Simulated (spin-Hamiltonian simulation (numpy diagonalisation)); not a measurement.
# EPR spectrum of a spin-3/2 vacancy

A spin Hamiltonian for a vacancy with spin 3/2, solved numerically at 9.8 GHz and averaged over a powder, gives this EPR spectrum. It is a simulation with set parameters, not a fit to a sample.

Parameters: spin S = 3/2; g = 2.0020; D = 11.8 MHz; E = 1.18 MHz; A⊥(¹³C) = 63.4 MHz and A∥(¹³C) = 141 MHz (enriched in ¹³C); line width 0.1 mT from peak to peak.

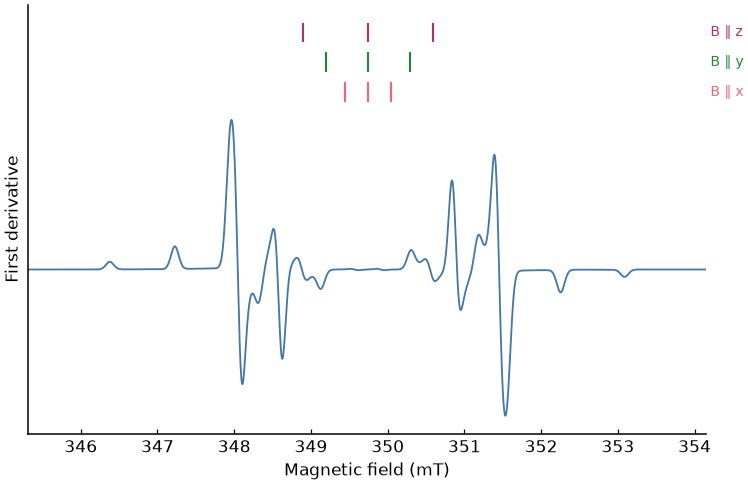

The marks above the curve show where single crystallites absorb with the field along the named axis, hyperfine splitting left out. The ¹³C nucleus (spin 1/2) splits each transition into 2 lines up to 5.0 mT apart.
